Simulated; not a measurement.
Run report: C5H7N, geometry relaxation (part 1 of 2)

C5H7N, SMILES C=CCCC#N, computed with RKS PBE0-D4/def2-TZVPP.

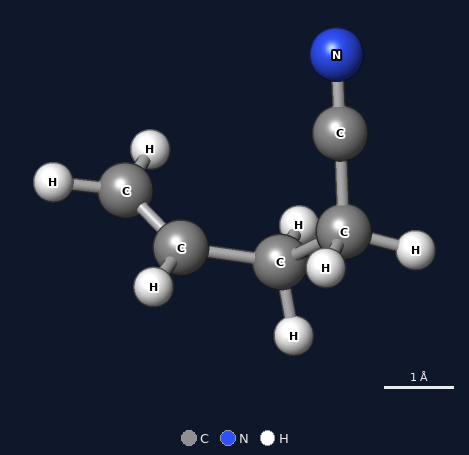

Fig. 1: The structure as given in the input (ball-and-stick view, seen at a tilt).

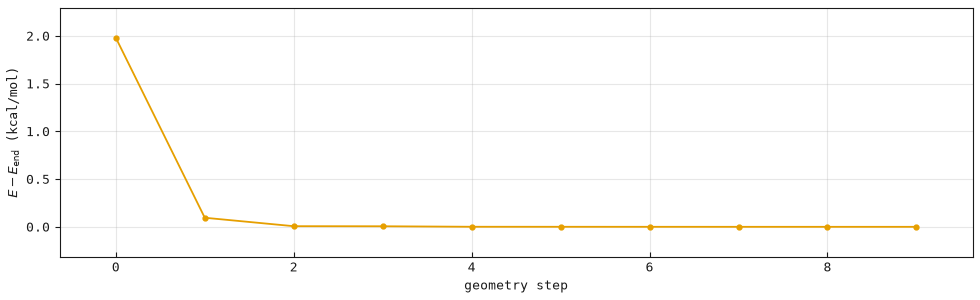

Fig. 2: Progress of the relaxation, step by step (the first geometry is step 0 here and step 1 in the log).

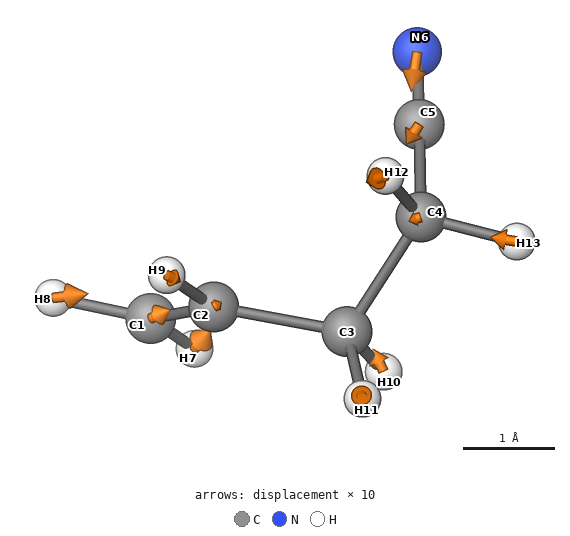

Fig. 3: The starting structure with the displacements as orange arrows, magnified 10 times (ball-and-stick view, seen at a tilt). The two geometries are laid on each other by the best rigid fit. The energy falls by 1.98 kcal/mol in 9 geometry steps. Largest force component: 2.4 eV/Å at the start, 0.002 eV/Å at the end. The largest move after the best rigid fit is that of N6, 0.046 Å. By element the largest moves are N 0.046 Å, H 0.043 Å, C 0.029 Å. Distances before and after: C5–N6 1.171 → 1.149 Å, C1–C2 1.343 → 1.324 Å, C1–H7 1.103 → 1.085 Å, C2–H9 1.106 → 1.088 Å. (Atoms are counted from 1 in the order of the input.)

These pictures come from the run below.

The input
```yaml
crystal:
  periodic: [false, false, false]
  atoms:
    - { symbol: C, position_ang: [-2.22656781, 0.48732167, -0.30939064] }
    - { symbol: C, position_ang: [-1.46501137, -0.46373119, 0.2555807] }
    - { symbol: C, position_ang: [-0.31631954, -1.15953468, -0.4188029] }
    - { symbol: C, position_ang: [1.04715423, -0.8713176, 0.25686733] }
    - { symbol: C, position_ang: [1.44797476, 0.53336012, 0.17132846] }
    - { symbol: "N", position_ang: [1.75285425, 1.66073962, 0.08410799] }
    - { symbol: H, position_ang: [-2.0541637, 0.82128566, -1.34617353] }
    - { symbol: H, position_ang: [-3.04803924, 0.97143112, 0.24165728] }
    - { symbol: H, position_ang: [-1.66137473, -0.76190404, 1.3026914] }
    - { symbol: H, position_ang: [-0.26545368, -0.87045898, -1.48881334] }
    - { symbol: H, position_ang: [-0.4674755, -2.26084546, -0.38703391] }
    - { symbol: H, position_ang: [1.01378858, -1.16015464, 1.32986829] }
    - { symbol: H, position_ang: [1.84418375, -1.4899716, -0.20787712] }
basis:
  gaussian: { orbitals: def2-TZVPP }
hamiltonian:
  xc: pbe0
  dispersion: d4
relax:
  f_tol: 0.004
  max_steps: 150
```

Command:
```bash
dft run input.yaml --threads 4 --pin off --max-ram 10240MiB --backend cpu --events-out ev --progress --plain --runs-dir out
```

The program's output
```
The last accepted step is kept in [file] (removed where the run ends without a failure and the disk answers)
Engine: dft, x86_64-unknown-linux-gnu
Functional definition: PBE0
  parameter a = 0.25
  parameter kappa = 0.804
  parameter beta = 0.06672455060314922
  exchange = (1 - a)*pbe_x(kappa = kappa, mu = beta*pi^2/3) + a*exact_x
  correlation = pbe_c(beta = beta)
1468 factors; their error is unknown
mean field evaluation 1: about -6772.7704 eV, gradient 6.4e1 eV
mean field evaluation 2: about -6769.0416 eV, gradient 7.5e1 eV
mean field evaluation 4: about -6782.1298 eV, gradient 5.6e0 eV
mean field evaluation 8: about -6782.1953 eV, gradient 1.4e-1 eV
mean field evaluation 16: about -6782.1922 eV, gradient 7.8e-4 eV
mean field -6782.19224130 eV, -249.2409677327 hartree, gradient 8.3e-6 eV, S^2 0.000000; 0 other end points of the search recorded, 0 dependent functions left out
the calculation of the forces begins
reference -6782.19227300 eV, -249.2409688976 hartree; 22, 22 occupied and 262, 262 virtual orbitals, 1468 factors
relax step   1: F+E_penalty+E_count = -6782.40810658 eV  Δ(F+E_penalty+E_count) = +0.000e0 eV  max|allowed force component| = 2.434e0 eV/Å  Δτ_max = 0.0000 Å  (32 SCF iters, accepted)
these checks for a lower state are left out or cut short: starts, cluster_reference, orbital_swaps, neighbouring_geometries, increment
1468 factors; their error is unknown
mean field -6782.27167635 eV, -249.2438869169 hartree, gradient 2.6e-5 eV, S^2 0.000000; 0 other end points of the search recorded, 0 dependent functions left out
the calculation of the forces begins
reference -6782.27170767 eV, -249.2438880679 hartree; 22, 22 occupied and 262, 262 virtual orbitals, 1468 factors
relax step   2: F+E_penalty+E_count = -6782.48986181 eV  Δ(F+E_penalty+E_count) = -8.176e-2 eV  max|allowed force component| = 1.818e-1 eV/Å  Δτ_max = 0.0412 Å  (33 SCF iters, accepted)
these checks for a lower state are left out or cut short: starts, cluster_reference, orbital_swaps, neighbouring_geometries, increment
1468 factors; their error is unknown
mean field evaluation 32: about -6782.2751 eV, gradient 3.7e-4 eV
mean field -6782.27504594 eV, -249.2440107471 hartree, gradient 2.5e-5 eV, S^2 0.000000; 0 other end points of the search recorded, 0 dependent functions left out
the calculation of the forces begins
reference -6782.27507716 eV, -249.2440118944 hartree; 22, 22 occupied and 262, 262 virtual orbitals, 1468 factors
relax step   3: F+E_penalty+E_count = -6782.49369949 eV  Δ(F+E_penalty+E_count) = -3.838e-3 eV  max|allowed force component| = 4.538e-2 eV/Å  Δτ_max = 0.0187 Å  (34 SCF iters, accepted)
these checks for a lower state are left out or cut short: starts, cluster_reference, orbital_swaps, neighbouring_geometries, increment
1468 factors; their error is unknown
mean field -6782.27499739 eV, -249.2440089628 hartree, gradient 2.6e-5 eV, S^2 0.000000; 0 other end points of the search recorded, 0 dependent functions left out
the calculation of the forces begins
reference -6782.27502859 eV, -249.2440101094 hartree; 22, 22 occupied and 262, 262 virtual orbitals, 1468 factors
relax step   4: F+E_penalty+E_count = -6782.49373603 eV  Δ(F+E_penalty+E_count) = -3.654e-5 eV  max|allowed force component| = 3.203e-2 eV/Å  Δτ_max = 0.0168 Å  (34 SCF iters, accepted)
these checks for a lower state are left out or cut short: starts, cluster_reference, orbital_swaps, neighbouring_geometries, increment
1468 factors; their error is unknown
mean field -6782.27528848 eV, -249.2440196604 hartree, gradient 2.5e-5 eV, S^2 0.000000; 0 other end points of the search recorded, 0 dependent functions left out
the calculation of the forces begins
reference -6782.27531969 eV, -249.2440208074 hartree; 22, 22 occupied and 262, 262 virtual orbitals, 1468 factors
relax step   5: F+E_penalty+E_count = -6782.49396018 eV  Δ(F+E_penalty+E_count) = -2.242e-4 eV  max|allowed force component| = 1.067e-2 eV/Å  Δτ_max = 0.0074 Å  (34 SCF iters, accepted)
these checks for a lower state are left out or cut short: starts, cluster_reference, orbital_swaps, neighbouring_geometries, increment
1468 factors; their error is unknown
mean field -6782.27529968 eV, -249.2440200719 hartree, gradient 2.5e-5 eV, S^2 0.000000; 0 other end points of the search recorded, 0 dependent functions left out
the calculation of the forces begins
reference -6782.27533089 eV, -249.2440212187 hartree; 22, 22 occupied and 262, 262 virtual orbitals, 1468 factors
relax step   6: F+E_penalty+E_count = -6782.49396993 eV  Δ(F+E_penalty+E_count) = -9.742e-6 eV  max|allowed force component| = 2.693e-2 eV/Å  Δτ_max = 0.0021 Å  (35 SCF iters, accepted)
these checks for a lower state are left out or cut short: starts, cluster_reference, orbital_swaps, neighbouring_geometries, increment
1468 factors; their error is unknown
mean field -6782.27534264 eV, -249.2440216506 hartree, gradient 2.5e-5 eV, S^2 0.000000; 0 other end points of the search recorded, 0 dependent functions left out
the calculation of the forces begins
reference -6782.27537384 eV, -249.2440227974 hartree; 22, 22 occupied and 262, 262 virtual orbitals, 1468 factors
relax step   7: F+E_penalty+E_count = -6782.49398081 eV  Δ(F+E_penalty+E_count) = -1.089e-5 eV  max|allowed force component| = 6.982e-3 eV/Å  Δτ_max = 0.0017 Å  (35 SCF iters, accepted)
these checks for a lower state are left out or cut short: starts, cluster_reference, orbital_swaps, neighbouring_geometries, increment
1468 factors; their error is unknown
mean field evaluation 64: about -6782.2777 eV, gradient 6.3e-1 eV
mean field -6782.27537945 eV, -249.2440230035 hartree, gradient 2.5e-5 eV, S^2 0.000000; 0 other end points of the search recorded, 0 dependent functions left out
the calculation of the forces begins
reference -6782.27541066 eV, -249.2440241503 hartree; 22, 22 occupied and 262, 262 virtual orbitals, 1468 factors
relax step   8: F+E_penalty+E_count = -6782.49398587 eV  Δ(F+E_penalty+E_count) = -5.058e-6 eV  max|allowed force component| = 5.039e-3 eV/Å  Δτ_max = 0.0025 Å  (35 SCF iters, accepted)
these checks for a lower state are left out or cut short: starts, cluster_reference, orbital_swaps, neighbouring_geometries, increment
1468 factors; their error is unknown
mean field -6782.27539524 eV, -249.2440235838 hartree, gradient 2.5e-5 eV, S^2 0.000000; 0 other end points of the search recorded, 0 dependent functions left out
the calculation of the forces begins
reference -6782.27542645 eV, -249.2440247305 hartree; 22, 22 occupied and 262, 262 virtual orbitals, 1468 factors
relax step   9: F+E_penalty+E_count = -6782.49398761 eV  Δ(F+E_penalty+E_count) = -1.737e-6 eV  max|allowed force component| = 4.457e-3 eV/Å  Δτ_max = 0.0015 Å  (35 SCF iters, accepted)
these checks for a lower state are left out or cut short: starts, cluster_reference, orbital_swaps, neighbouring_geometries, increment
1468 factors; their error is unknown
mean field -6782.27539928 eV, -249.2440237321 hartree, gradient 2.5e-5 eV, S^2 0.000000; 0 other end points of the search recorded, 0 dependent functions left out
the calculation of the forces begins
reference -6782.27543048 eV, -249.2440248787 hartree; 22, 22 occupied and 262, 262 virtual orbitals, 1468 factors
relax step  10: F+E_penalty+E_count = -6782.49398912 eV  Δ(F+E_penalty+E_count) = -1.509e-6 eV  max|allowed force component| = 1.955e-3 eV/Å  Δτ_max = 0.0016 Å  (35 SCF iters, accepted)
1468 factors; their error is unknown
mean field evaluation 96: about -6782.2709 eV, gradient 1.8e0 eV
mean field -6782.27539928 eV, -249.2440237321 hartree, gradient 2.5e-5 eV, S^2 0.000000; 1 other end points of the search recorded, 0 dependent functions left out
the calculation of the forces begins
reference -6782.27543048 eV, -249.2440248787 hartree; 22, 22 occupied and 262, 262 virtual orbitals, 1468 factors
Total energy: -6782.49402032 eV, -249.2520579072 hartree
Atom 0 at    -2.201289     0.475893    -0.301423 Å, force     0.000300     0.000375     0.000197 eV/Å
Atom 1 at    -1.454111    -0.464218     0.256289 Å, force    -0.001094     0.000259     0.000472 eV/Å
Atom 2 at    -0.315527    -1.151849    -0.419467 Å, force     0.001955     0.000028     0.000662 eV/Å
Atom 3 at     1.032561    -0.871064     0.260290 Å, force    -0.001039     0.000682    -0.001206 eV/Å
Atom 4 at     1.423392     0.526146     0.161145 Å, force     0.001441     0.000420    -0.000115 eV/Å
Atom 5 at     1.725287     1.630860     0.063386 Å, force    -0.001286    -0.001263     0.000111 eV/Å
Atom 6 at    -2.025348     0.807493    -1.319122 Å, force    -0.000186    -0.000103    -0.000087 eV/Å
Atom 7 at    -3.010061     0.951527     0.238996 Å, force     0.000219    -0.000062     0.000000 eV/Å
Atom 8 at    -1.652391    -0.762721     1.283856 Å, force    -0.000105    -0.000232    -0.000321 eV/Å
Atom 9 at    -0.263123    -0.851201    -1.467774 Å, force    -0.000114     0.000008    -0.000145 eV/Å
Atom 10 at    -0.467638    -2.235402    -0.398561 Å, force     0.000048     0.000088     0.000014 eV/Å
Atom 11 at     0.989250    -1.141419     1.318949 Å, force    -0.000129     0.000040     0.000141 eV/Å
Atom 12 at     1.820549    -1.477827    -0.192555 Å, force    -0.000009    -0.000239     0.000277 eV/Å
Dipole moment:    -0.268359    -0.794859     0.036612 e Å
```

The PBE0-D4/def2-TZVPP relaxation behind this (13 atoms in its input) needed 23 s of wall time on 4 threads of AMD EPYC 9R45 (Zen 5), with a peak memory of 0.9 GiB. The host was shared, so the time is rough. The program was a development build.
